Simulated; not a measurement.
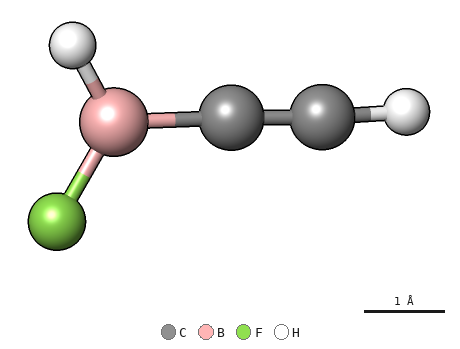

C2H2BF (coarse preliminary run), before the relaxation. Style: ball-and-stick. Shown at a tilt.

The start comes from a force field.

These are results of RKS PBE-D4/def2-SVP, not measurements.

The input:
```yaml
crystal:
  periodic: [false, false, false]
  atoms:
    - {symbol: C, position_ang: [0.013800, 0.970900, -1.239300]}
    - {symbol: C, position_ang: [-0.022600, 0.271500, -0.301900]}
    - {symbol: B, position_ang: [-0.031500, -0.667600, 0.893900]}
    - {symbol: F, position_ang: [0.089300, -2.088600, 0.703600]}
    - {symbol: H, position_ang: [-0.046600, 1.659700, -2.103000]}
    - {symbol: H, position_ang: [0.039700, -0.209900, 2.000500]}
basis:
  gaussian: {orbitals: def2-SVP}
hamiltonian: {xc: pbe, dispersion: d4}
relax: {f_tol: 0.03, max_steps: 200}
```

**Predict the outcome.**

The largest move after the best rigid fit is that of F4, 0.084 Å. Largest moves by element: F 0.084 Å, H 0.066 Å, B 0.063 Å, C 0.060 Å. Among the contacts that change: B3–F4 1.439 → 1.334 Å, C1–C2 1.170 → 1.230 Å, C1–H5 1.106 → 1.083 Å, B3–H6 1.200 → 1.217 Å. Bond angles that change, for instance: C2–C1–H5 174.8° → 179.6°, C2–B3–H6 119.3° → 122.3°. The energy falls by 42.9 kJ/mol in 6 geometry steps. Largest force component: 6.1 eV/Å at the start, 0.021 eV/Å at the end. The run took about 9 core-seconds on a shared host.

The structure at the end:

```xyz
6

C    -0.0211    1.0015   -1.2752
C     0.0008    0.2211   -0.3250
B     0.0261   -0.6934    0.8980
F     0.0624   -2.0168    0.7374
H    -0.0404    1.6832   -2.1164
H     0.0143   -0.2596    2.0351
```

The end point in the same view:

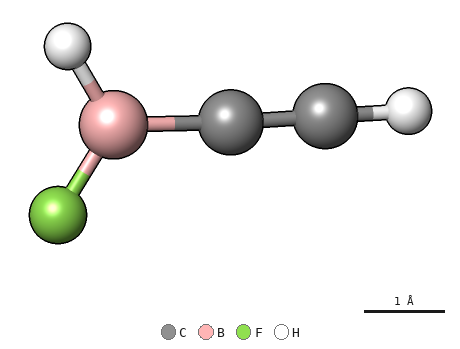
